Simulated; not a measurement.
## Molecular dynamics of CH6ClNSi (part 1 of 3)

System: CH6ClNSi.
Method: RKS BLYP/cc-pVDZ.

It belongs to a series of runs on one base structure; here: dynamics from the highest image of the converged band. Figures and captions count atoms from 1; the log counts them from 0 in places.

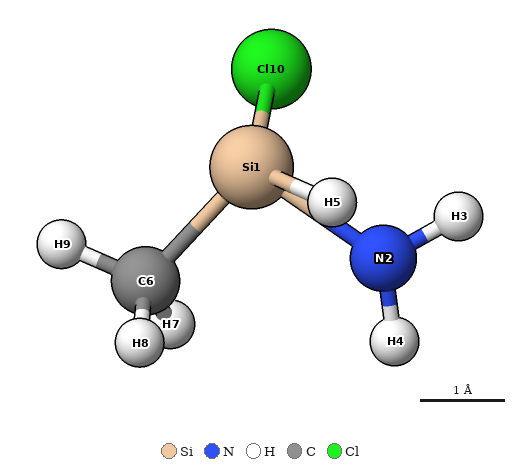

**Figure 1.** The input geometry (ball-and-stick view, seen at a tilt; atoms are numbered from 1 in the order of the input).

Key numbers:

```json
{"quantity": "outcome", "value": "finished"}
{"quantity": "mean temperature over the second half", "value": "1279 K"}
{"quantity": "trajectory", "value": "200 steps, 100 fs"}
{"quantity": "ensemble", "value": "nve"}
{"quantity": "temperature in the input", "value": "100.0 K"}
{"quantity": "time step", "value": "0.5 fs"}
{"quantity": "potential energy (last step)", "value": "−23024.0738 eV"}
{"quantity": "mean-field energy (last step)", "value": "−23024.0738 eV"}
{"quantity": "largest force (length of the vector) (last step)", "value": "3.450 eV/Å"}
{"quantity": "hardware", "value": "2 threads of AMD EPYC (Zen 5), 32 GiB of memory available, shared host"}
{"quantity": "wall time", "value": "2 min (CPU time 3.9 min)"}
{"quantity": "peak memory", "value": "0.16 GiB"}
```

Notes:

So short a trajectory is not equilibrated.

Input file:
```yaml
crystal:
  periodic: [false, false, false]
  atoms:
    - { symbol: Si, position_ang: [0.352958, -0.082788, -0.375516] }
    - { symbol: "N", position_ang: [0.732587, -0.02298, 1.516015] }
    - { symbol: H, position_ang: [1.003371, -0.917871, 1.948478] }
    - { symbol: H, position_ang: [0.333335, 0.61612, 2.232261] }
    - { symbol: H, position_ang: [1.736646, 0.085523, 0.535704] }
    - { symbol: C, position_ang: [-0.615229, 1.560197, -0.558067] }
    - { symbol: H, position_ang: [-1.532328, 1.547275, 0.068815] }
    - { symbol: H, position_ang: [0.025707, 2.414118, -0.252271] }
    - { symbol: H, position_ang: [-0.918587, 1.720751, -1.612271] }
    - { symbol: Cl, position_ang: [-1.119659, -1.647144, -0.715248] }
basis:
  gaussian: { orbitals: cc-pVDZ }
hamiltonian:
  xc: blyp
md:
  timestep: 0.5
  n_steps: 200
  ensemble: nve
  temperature: 100.0
  initial_velocities: maxwell_boltzmann
  seed: 10239
```

Command:
```bash
dft run input.yaml --threads 2 --pin off --max-ram 3072MiB --backend cpu --events-out ev --progress --plain --runs-dir out
```

Output:
```
Engine: dft, x86_64-unknown-linux-gnu
Functional definition: BLYP
  parameter beta = 0.0042
  parameter a = 0.04918
  parameter b = 0.132
  parameter c = 0.2533
  parameter d = 0.349
  exchange = b88_x(beta = beta)
  correlation = lyp_c(a = a, b = b, c = c, d = d)
1228 factors; their error is unknown
mean field evaluation 1: about -23008.9053 eV, gradient 8.0e1 eV
mean field evaluation 2: about -22953.1653 eV, gradient 1.5e2 eV
mean field evaluation 4: about -23022.1535 eV, gradient 1.8e1 eV
mean field evaluation 8: about -23023.1763 eV, gradient 1.5e-1 eV
mean field evaluation 16: about -23023.1301 eV, gradient 1.3e-3 eV
mean field -23023.13008070 eV, -846.0844248275 hartree, gradient 3.3e-5 eV, S^2 0.000000; 0 other end points of the search recorded, 0 dependent functions left out
the calculation of the forces begins
reference -23023.13040870 eV, -846.0844368816 hartree; 25, 25 occupied and 69, 69 virtual orbitals, 1228 factors
md step     0: t =     0.00 fs  T =   100.0 K  F+E_penalty+E_count = -23023.13008070 eV  E_kin = 0.103408 eV  conserved = -23023.02667270 eV  (30 SCF iters)
these checks for a lower state are left out or cut short: starts, cluster_reference, orbital_swaps, neighbouring_geometries, increment
1228 factors; their error is unknown
mean field -23023.12660415 eV, -846.0842970669 hartree, gradient 1.2e-5 eV, S^2 0.000000; 0 other end points of the search recorded, 0 dependent functions left out
the calculation of the forces begins
reference -23023.12693212 eV, -846.0843091195 hartree; 25, 25 occupied and 69, 69 virtual orbitals, 1228 factors
md step     1: t =     0.50 fs  T =    96.7 K  F+E_penalty+E_count = -23023.12660415 eV  E_kin = 0.099984 eV  conserved = -23023.02662011 eV  (32 SCF iters)
[... from here on the SCF iterations and repeated set-up lines of each step are left out, up to the last step ...]
md step     2: t =     1.00 fs  T =    87.7 K  F+E_penalty+E_count = -23023.11709844 eV  E_kin = 0.090647 eV  conserved = -23023.02645118 eV  (32 SCF iters)
md step     3: t =     1.50 fs  T =    75.5 K  F+E_penalty+E_count = -23023.10424566 eV  E_kin = 0.078029 eV  conserved = -23023.02621674 eV  (32 SCF iters)
md step     4: t =     2.00 fs  T =    63.6 K  F+E_penalty+E_count = -23023.09172932 eV  E_kin = 0.065734 eV  conserved = -23023.02599558 eV  (32 SCF iters)
md step     5: t =     2.50 fs  T =    55.3 K  F+E_penalty+E_count = -23023.08300993 eV  E_kin = 0.057144 eV  conserved = -23023.02586548 eV  (32 SCF iters)
md step     6: t =     3.00 fs  T =    52.5 K  F+E_penalty+E_count = -23023.08011698 eV  E_kin = 0.054244 eV  conserved = -23023.02587300 eV  (32 SCF iters)
md step     7: t =     3.50 fs  T =    55.0 K  F+E_penalty+E_count = -23023.08293786 eV  E_kin = 0.056926 eV  conserved = -23023.02601179 eV  (31 SCF iters)
md step     8: t =     4.00 fs  T =    61.0 K  F+E_penalty+E_count = -23023.08931363 eV  E_kin = 0.063087 eV  conserved = -23023.02622643 eV  (32 SCF iters)
md step     9: t =     4.50 fs  T =    67.2 K  F+E_penalty+E_count = -23023.09589301 eV  E_kin = 0.069457 eV  conserved = -23023.02643634 eV  (32 SCF iters)
md step    10: t =     5.00 fs  T =    70.4 K  F+E_penalty+E_count = -23023.09937990 eV  E_kin = 0.072812 eV  conserved = -23023.02656796 eV  (32 SCF iters)
md step    11: t =     5.50 fs  T =    68.8 K  F+E_penalty+E_count = -23023.09768347 eV  E_kin = 0.071104 eV  conserved = -23023.02657975 eV  (32 SCF iters)
md step    12: t =     6.00 fs  T =    62.0 K  F+E_penalty+E_count = -23023.09057930 eV  E_kin = 0.064107 eV  conserved = -23023.02647246 eV  (32 SCF iters)
md step    13: t =     6.50 fs  T =    51.7 K  F+E_penalty+E_count = -23023.07970984 eV  E_kin = 0.053424 eV  conserved = -23023.02628544 eV  (33 SCF iters)
md step    14: t =     7.00 fs  T =    40.5 K  F+E_penalty+E_count = -23023.06797845 eV  E_kin = 0.041897 eV  conserved = -23023.02608116 eV  (33 SCF iters)
md step    15: t =     7.50 fs  T =    31.6 K  F+E_penalty+E_count = -23023.05857327 eV  E_kin = 0.032649 eV  conserved = -23023.02592399 eV  (33 SCF iters)
md step    16: t =     8.00 fs  T =    27.2 K  F+E_penalty+E_count = -23023.05395919 eV  E_kin = 0.028101 eV  conserved = -23023.02585833 eV  (25 SCF iters)
md step    17: t =     8.50 fs  T =    28.3 K  F+E_penalty+E_count = -23023.05517588 eV  E_kin = 0.029280 eV  conserved = -23023.02589581 eV  (25 SCF iters)
md step    18: t =     9.00 fs  T =    34.5 K  F+E_penalty+E_count = -23023.06164320 eV  E_kin = 0.035627 eV  conserved = -23023.02601630 eV  (25 SCF iters)
md step    19: t =     9.50 fs  T =    43.8 K  F+E_penalty+E_count = -23023.07146418 eV  E_kin = 0.045284 eV  conserved = -23023.02618068 eV  (31 SCF iters)
md step    20: t =    10.00 fs  T =    53.9 K  F+E_penalty+E_count = -23023.08204043 eV  E_kin = 0.055695 eV  conserved = -23023.02634502 eV  (33 SCF iters)
md step    21: t =    10.50 fs  T =    62.2 K  F+E_penalty+E_count = -23023.09077429 eV  E_kin = 0.064304 eV  conserved = -23023.02647063 eV  (33 SCF iters)
md step    22: t =    11.00 fs  T =    66.9 K  F+E_penalty+E_count = -23023.09569537 eV  E_kin = 0.069167 eV  conserved = -23023.02652840 eV  (32 SCF iters)
md step    23: t =    11.50 fs  T =    67.1 K  F+E_penalty+E_count = -23023.09593033 eV  E_kin = 0.069429 eV  conserved = -23023.02650154 eV  (32 SCF iters)
md step    24: t =    12.00 fs  T =    63.4 K  F+E_penalty+E_count = -23023.09195947 eV  E_kin = 0.065568 eV  conserved = -23023.02639108 eV  (32 SCF iters)
md step    25: t =    12.50 fs  T =    57.4 K  F+E_penalty+E_count = -23023.08557654 eV  E_kin = 0.059354 eV  conserved = -23023.02622205 eV  (33 SCF iters)
md step    26: t =    13.00 fs  T =    51.7 K  F+E_penalty+E_count = -23023.07947093 eV  E_kin = 0.053427 eV  conserved = -23023.02604360 eV  (33 SCF iters)
md step    27: t =    13.50 fs  T =    48.9 K  F+E_penalty+E_count = -23023.07645034 eV  E_kin = 0.050535 eV  conserved = -23023.02591569 eV  (32 SCF iters)
md step    28: t =    14.00 fs  T =    50.9 K  F+E_penalty+E_count = -23023.07851337 eV  E_kin = 0.052628 eV  conserved = -23023.02588507 eV  (32 SCF iters)
md step    29: t =    14.50 fs  T =    58.2 K  F+E_penalty+E_count = -23023.08614052 eV  E_kin = 0.060179 eV  conserved = -23023.02596124 eV  (32 SCF iters)
md step    30: t =    15.00 fs  T =    69.7 K  F+E_penalty+E_count = -23023.09815978 eV  E_kin = 0.072051 eV  conserved = -23023.02610833 eV  (32 SCF iters)
md step    31: t =    15.50 fs  T =    83.2 K  F+E_penalty+E_count = -23023.11230107 eV  E_kin = 0.086041 eV  conserved = -23023.02625997 eV  (32 SCF iters)
md step    32: t =    16.00 fs  T =    96.6 K  F+E_penalty+E_count = -23023.12621190 eV  E_kin = 0.099862 eV  conserved = -23023.02635028 eV  (32 SCF iters)
md step    33: t =    16.50 fs  T =   108.4 K  F+E_penalty+E_count = -23023.13847393 eV  E_kin = 0.112132 eV  conserved = -23023.02634165 eV  (32 SCF iters)
md step    34: t =    17.00 fs  T =   118.9 K  F+E_penalty+E_count = -23023.14919211 eV  E_kin = 0.122955 eV  conserved = -23023.02623695 eV  (32 SCF iters)
md step    35: t =    17.50 fs  T =   129.5 K  F+E_penalty+E_count = -23023.15997274 eV  E_kin = 0.133902 eV  conserved = -23023.02607046 eV  (32 SCF iters)
md step    36: t =    18.00 fs  T =   142.7 K  F+E_penalty+E_count = -23023.17341612 eV  E_kin = 0.147529 eV  conserved = -23023.02588693 eV  (31 SCF iters)
md step    37: t =    18.50 fs  T =   161.2 K  F+E_penalty+E_count = -23023.19243340 eV  E_kin = 0.166711 eV  conserved = -23023.02572282 eV  (31 SCF iters)
md step    38: t =    19.00 fs  T =   187.7 K  F+E_penalty+E_count = -23023.21967835 eV  E_kin = 0.194081 eV  conserved = -23023.02559706 eV  (31 SCF iters)
md step    39: t =    19.50 fs  T =   224.1 K  F+E_penalty+E_count = -23023.25722939 eV  E_kin = 0.231713 eV  conserved = -23023.02551602 eV  (30 SCF iters)
md step    40: t =    20.00 fs  T =   271.7 K  F+E_penalty+E_count = -23023.30647792 eV  E_kin = 0.280998 eV  conserved = -23023.02548018 eV  (30 SCF iters)
md step    41: t =    20.50 fs  T =   331.3 K  F+E_penalty+E_count = -23023.36811937 eV  E_kin = 0.342631 eV  conserved = -23023.02548842 eV  (30 SCF iters)
md step    42: t =    21.00 fs  T =   402.9 K  F+E_penalty+E_count = -23023.44218294 eV  E_kin = 0.416645 eV  conserved = -23023.02553752 eV  (30 SCF iters)
md step    43: t =    21.50 fs  T =   485.9 K  F+E_penalty+E_count = -23023.52811376 eV  E_kin = 0.502497 eV  conserved = -23023.02561636 eV  (31 SCF iters)
md step    44: t =    22.00 fs  T =   579.5 K  F+E_penalty+E_count = -23023.62496823 eV  E_kin = 0.599263 eV  conserved = -23023.02570537 eV  (31 SCF iters)
md step    45: t =    22.50 fs  T =   682.7 K  F+E_penalty+E_count = -23023.73173510 eV  E_kin = 0.705954 eV  conserved = -23023.02578128 eV  (31 SCF iters)
md step    46: t =    23.00 fs  T =   794.8 K  F+E_penalty+E_count = -23023.84770368 eV  E_kin = 0.821875 eV  conserved = -23023.02582880 eV  (31 SCF iters)
md step    47: t =    23.50 fs  T =   915.6 K  F+E_penalty+E_count = -23023.97269918 eV  E_kin = 0.946845 eV  conserved = -23023.02585463 eV  (31 SCF iters)
md step    48: t =    24.00 fs  T =  1045.5 K  F+E_penalty+E_count = -23024.10698027 eV  E_kin = 1.081086 eV  conserved = -23023.02589418 eV  (31 SCF iters)
md step    49: t =    24.50 fs  T =  1184.3 K  F+E_penalty+E_count = -23024.25069921 eV  E_kin = 1.224694 eV  conserved = -23023.02600519 eV  (31 SCF iters)
md step    50: t =    25.00 fs  T =  1331.4 K  F+E_penalty+E_count = -23024.40303288 eV  E_kin = 1.376789 eV  conserved = -23023.02624428 eV  (30 SCF iters)
md step    51: t =    25.50 fs  T =  1484.1 K  F+E_penalty+E_count = -23024.56133142 eV  E_kin = 1.534696 eV  conserved = -23023.02663566 eV  (29 SCF iters)
md step    52: t =    26.00 fs  T =  1637.8 K  F+E_penalty+E_count = -23024.72072666 eV  E_kin = 1.693572 eV  conserved = -23023.02715422 eV  (29 SCF iters)
md step    53: t =    26.50 fs  T =  1785.9 K  F+E_penalty+E_count = -23024.87445899 eV  E_kin = 1.846728 eV  conserved = -23023.02773146 eV  (29 SCF iters)
md step    54: t =    27.00 fs  T =  1921.1 K  F+E_penalty+E_count = -23025.01484513 eV  E_kin = 1.986565 eV  conserved = -23023.02828000 eV  (30 SCF iters)
md step    55: t =    27.50 fs  T =  2036.4 K  F+E_penalty+E_count = -23025.13454093 eV  E_kin = 2.105819 eV  conserved = -23023.02872225 eV  (30 SCF iters)
md step    56: t =    28.00 fs  T =  2126.2 K  F+E_penalty+E_count = -23025.22770299 eV  E_kin = 2.198699 eV  conserved = -23023.02900380 eV  (30 SCF iters)
md step    57: t =    28.50 fs  T =  2187.2 K  F+E_penalty+E_count = -23025.29081757 eV  E_kin = 2.261718 eV  conserved = -23023.02909960 eV  (30 SCF iters)
md step    58: t =    29.00 fs  T =  2218.5 K  F+E_penalty+E_count = -23025.32309269 eV  E_kin = 2.294077 eV  conserved = -23023.02901553 eV  (29 SCF iters)
md step    59: t =    29.50 fs  T =  2221.9 K  F+E_penalty+E_count = -23025.32637696 eV  E_kin = 2.297590 eV  conserved = -23023.02878651 eV  (30 SCF iters)
md step    60: t =    30.00 fs  T =  2201.1 K  F+E_penalty+E_count = -23025.30461806 eV  E_kin = 2.276147 eV  conserved = -23023.02847155 eV  (29 SCF iters)
md step    61: t =    30.50 fs  T =  2161.2 K  F+E_penalty+E_count = -23025.26296212 eV  E_kin = 2.234825 eV  conserved = -23023.02813708 eV  (30 SCF iters)
md step    62: t =    31.00 fs  T =  2107.1 K  F+E_penalty+E_count = -23025.20672246 eV  E_kin = 2.178879 eV  conserved = -23023.02784337 eV  (29 SCF iters)
md step    63: t =    31.50 fs  T =  2043.2 K  F+E_penalty+E_count = -23025.14046769 eV  E_kin = 2.112840 eV  conserved = -23023.02762816 eV  (30 SCF iters)
md step    64: t =    32.00 fs  T =  1972.7 K  F+E_penalty+E_count = -23025.06745095 eV  E_kin = 2.039949 eV  conserved = -23023.02750214 eV  (29 SCF iters)
md step    65: t =    32.50 fs  T =  1897.4 K  F+E_penalty+E_count = -23024.98946732 eV  E_kin = 1.962018 eV  conserved = -23023.02744908 eV  (30 SCF iters)
md step    66: t =    33.00 fs  T =  1817.8 K  F+E_penalty+E_count = -23024.90713363 eV  E_kin = 1.879701 eV  conserved = -23023.02743236 eV  (29 SCF iters)
md step    67: t =    33.50 fs  T =  1734.0 K  F+E_penalty+E_count = -23024.82049586 eV  E_kin = 1.793093 eV  conserved = -23023.02740262 eV  (30 SCF iters)
md step    68: t =    34.00 fs  T =  1646.4 K  F+E_penalty+E_count = -23024.72981247 eV  E_kin = 1.702499 eV  conserved = -23023.02731332 eV  (29 SCF iters)
md step    69: t =    34.50 fs  T =  1556.1 K  F+E_penalty+E_count = -23024.63628755 eV  E_kin = 1.609152 eV  conserved = -23023.02713602 eV  (30 SCF iters)
md step    70: t =    35.00 fs  T =  1465.7 K  F+E_penalty+E_count = -23024.54250081 eV  E_kin = 1.515624 eV  conserved = -23023.02687684 eV  (29 SCF iters)
md step    71: t =    35.50 fs  T =  1378.7 K  F+E_penalty+E_count = -23024.45229699 eV  E_kin = 1.425715 eV  conserved = -23023.02658233 eV  (29 SCF iters)
md step    72: t =    36.00 fs  T =  1299.4 K  F+E_penalty+E_count = -23024.37005713 eV  E_kin = 1.343729 eV  conserved = -23023.02632837 eV  (30 SCF iters)
md step    73: t =    36.50 fs  T =  1231.4 K  F+E_penalty+E_count = -23024.29953645 eV  E_kin = 1.273345 eV  conserved = -23023.02619133 eV  (29 SCF iters)
md step    74: t =    37.00 fs  T =  1176.4 K  F+E_penalty+E_count = -23024.24271291 eV  E_kin = 1.216500 eV  conserved = -23023.02621327 eV  (29 SCF iters)
md step    75: t =    37.50 fs  T =  1134.1 K  F+E_penalty+E_count = -23024.19916705 eV  E_kin = 1.172786 eV  conserved = -23023.02638086 eV  (30 SCF iters)
md step    76: t =    38.00 fs  T =  1102.1 K  F+E_penalty+E_count = -23024.16629801 eV  E_kin = 1.139664 eV  conserved = -23023.02663403 eV  (29 SCF iters)
md step    77: t =    38.50 fs  T =  1076.7 K  F+E_penalty+E_count = -23024.14025002 eV  E_kin = 1.113353 eV  conserved = -23023.02689708 eV  (29 SCF iters)
md step    78: t =    39.00 fs  T =  1054.0 K  F+E_penalty+E_count = -23024.11706920 eV  E_kin = 1.089950 eV  conserved = -23023.02711873 eV  (30 SCF iters)
md step    79: t =    39.50 fs  T =  1031.1 K  F+E_penalty+E_count = -23024.09352076 eV  E_kin = 1.066229 eV  conserved = -23023.02729165 eV  (30 SCF iters)
md step    80: t =    40.00 fs  T =  1005.5 K  F+E_penalty+E_count = -23024.06724806 eV  E_kin = 1.039799 eV  conserved = -23023.02744898 eV  (29 SCF iters)
md step    81: t =    40.50 fs  T =   975.4 K  F+E_penalty+E_count = -23024.03632359 eV  E_kin = 1.008683 eV  conserved = -23023.02764058 eV  (30 SCF iters)
md step    82: t =    41.00 fs  T =   938.7 K  F+E_penalty+E_count = -23023.99854977 eV  E_kin = 0.970649 eV  conserved = -23023.02790087 eV  (29 SCF iters)
md step    83: t =    41.50 fs  T =   892.4 K  F+E_penalty+E_count = -23023.95100390 eV  E_kin = 0.922789 eV  conserved = -23023.02821506 eV  (29 SCF iters)
md step    84: t =    42.00 fs  T =   833.4 K  F+E_penalty+E_count = -23023.89032777 eV  E_kin = 0.861833 eV  conserved = -23023.02849505 eV  (30 SCF iters)
md step    85: t =    42.50 fs  T =   759.7 K  F+E_penalty+E_count = -23023.81411986 eV  E_kin = 0.785547 eV  conserved = -23023.02857260 eV  (30 SCF iters)
md step    86: t =    43.00 fs  T =   672.3 K  F+E_penalty+E_count = -23023.72347282 eV  E_kin = 0.695241 eV  conserved = -23023.02823225 eV  (30 SCF iters)
md step    87: t =    43.50 fs  T =   579.0 K  F+E_penalty+E_count = -23023.62604061 eV  E_kin = 0.598718 eV  conserved = -23023.02732237 eV  (30 SCF iters)
md step    88: t =    44.00 fs  T =   495.1 K  F+E_penalty+E_count = -23023.53793904 eV  E_kin = 0.512017 eV  conserved = -23023.02592200 eV  (29 SCF iters)
md step    89: t =    44.50 fs  T =   442.5 K  F+E_penalty+E_count = -23023.48205257 eV  E_kin = 0.457589 eV  conserved = -23023.02446373 eV  (30 SCF iters)
md step    90: t =    45.00 fs  T =   442.5 K  F+E_penalty+E_count = -23023.48121235 eV  E_kin = 0.457591 eV  conserved = -23023.02362143 eV  (29 SCF iters)
md step    91: t =    45.50 fs  T =   507.0 K  F+E_penalty+E_count = -23023.54818799 eV  E_kin = 0.524283 eV  conserved = -23023.02390506 eV  (29 SCF iters)
md step    92: t =    46.00 fs  T =   631.6 K  F+E_penalty+E_count = -23023.67838260 eV  E_kin = 0.653119 eV  conserved = -23023.02526327 eV  (29 SCF iters)
md step    93: t =    46.50 fs  T =   796.5 K  F+E_penalty+E_count = -23023.85072076 eV  E_kin = 0.823613 eV  conserved = -23023.02710728 eV  (28 SCF iters)
md step    94: t =    47.00 fs  T =   974.4 K  F+E_penalty+E_count = -23024.03630661 eV  E_kin = 1.007569 eV  conserved = -23023.02873800 eV  (29 SCF iters)
md step    95: t =    47.50 fs  T =  1140.2 K  F+E_penalty+E_count = -23024.20882631 eV  E_kin = 1.179078 eV  conserved = -23023.02974820 eV  (28 SCF iters)
md step    96: t =    48.00 fs  T =  1277.3 K  F+E_penalty+E_count = -23024.35090434 eV  E_kin = 1.320802 eV  conserved = -23023.03010262 eV  (28 SCF iters)
md step    97: t =    48.50 fs  T =  1378.0 K  F+E_penalty+E_count = -23024.45500186 eV  E_kin = 1.425012 eV  conserved = -23023.02999011 eV  (28 SCF iters)
md step    98: t =    49.00 fs  T =  1442.1 K  F+E_penalty+E_count = -23024.52088557 eV  E_kin = 1.491252 eV  conserved = -23023.02963388 eV  (30 SCF iters)
md step    99: t =    49.50 fs  T =  1473.0 K  F+E_penalty+E_count = -23024.55240666 eV  E_kin = 1.523220 eV  conserved = -23023.02918637 eV  (30 SCF iters)
md step   100: t =    50.00 fs  T =  1476.2 K  F+E_penalty+E_count = -23024.55518199 eV  E_kin = 1.526460 eV  conserved = -23023.02872209 eV  (29 SCF iters)
md step   101: t =    50.50 fs  T =  1457.5 K  F+E_penalty+E_count = -23024.53542573 eV  E_kin = 1.507164 eV  conserved = -23023.02826167 eV  (30 SCF iters)
md step   102: t =    51.00 fs  T =  1423.2 K  F+E_penalty+E_count = -23024.49955765 eV  E_kin = 1.471748 eV  conserved = -23023.02781005 eV  (31 SCF iters)
```
